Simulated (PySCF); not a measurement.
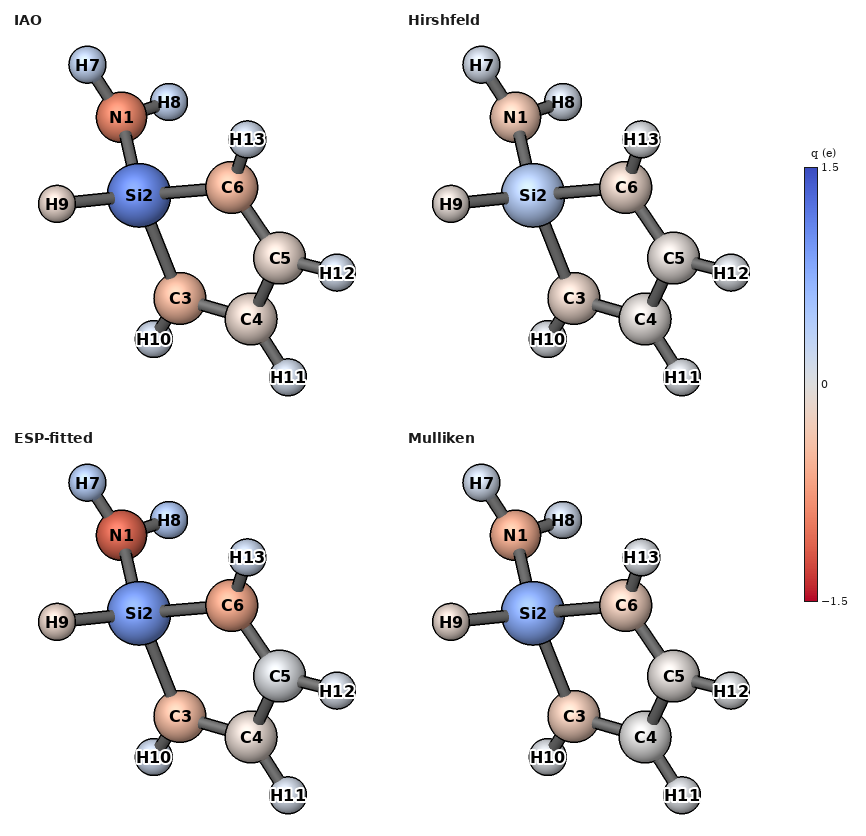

Atomic charges of one calculation by 4 schemes, on one colour scale. Computed geometry: PBE0-D3(BJ)/def2-SVP optimisation. No frequency run is at hand to confirm it as a minimum. Method: PBE0/pcSseg-2 (PySCF 2.14.0).

Question. On which atom do the schemes disagree most?

Answer. On N1 (from −1.07 to −0.32 e).

List the charges (e), one line for each set of equivalent atoms.

```
atom    IAO  Hirshfeld  ESP-fitted  Mulliken
  N1  −0.86      −0.32       −1.07     −0.55
 Si2   1.04       0.38        0.91      0.76
  C3  −0.46      −0.16       −0.43     −0.28
  C4  −0.13      −0.04       −0.10     −0.01
  C5  −0.14      −0.05        0.05     −0.04
  C6  −0.48      −0.16       −0.60     −0.25
  H7   0.27       0.12        0.38      0.16
  H8   0.27       0.12        0.41      0.16
  H9  −0.14      −0.08       −0.16     −0.13
 H10   0.16       0.05        0.18      0.05
 H11   0.15       0.05        0.13      0.04
 H12   0.15       0.05        0.10      0.04
 H13   0.16       0.04        0.21      0.05
```

Timing: the PBE0/pcSseg-2 NMR shielding run behind this (13 atoms in its input) needed 47 s on one thread of Arm Neoverse V1, with a peak memory of 1.2 GiB. The host was shared with other jobs, which can slow a run.
